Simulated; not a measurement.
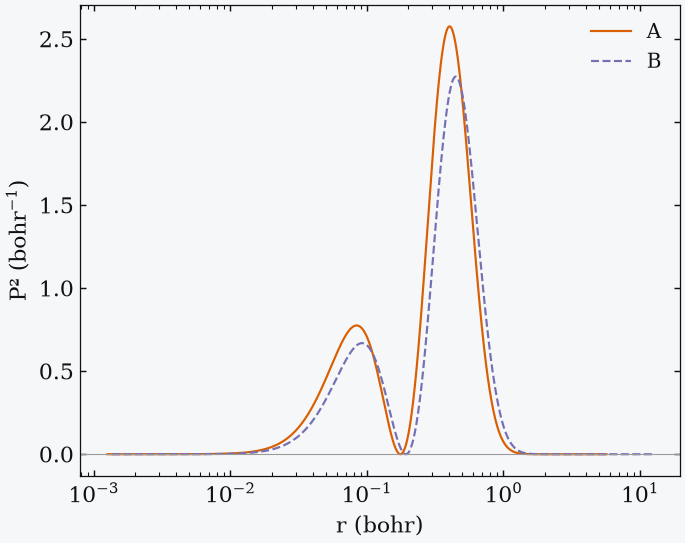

Two nuclei with the same 36 electrons, [Kr], were computed: Rb⁺; Zr⁴⁺. All numbers are computed, not measured: scalar-relativistic Kohn-Sham, LB94 model potential, spin-polarised, spherical densities, finite nucleus (the in-house radial solver).

The plot shows P² of the 3p up orbital in both runs (large components where relativistic).

> Which curve belongs to which run?

A is Zr⁴⁺ (⟨r⟩ = 0.462 bohr, eigenvalue −375.5 eV); B is Rb⁺ (⟨r⟩ = 0.519 bohr, eigenvalue −242.8 eV). The larger nuclear charge pulls the orbital in.

Timing: of two timed runs behind this, the shorter took 8.1 s of wall time and the longer 8.9 s, on one thread (processor not recorded).
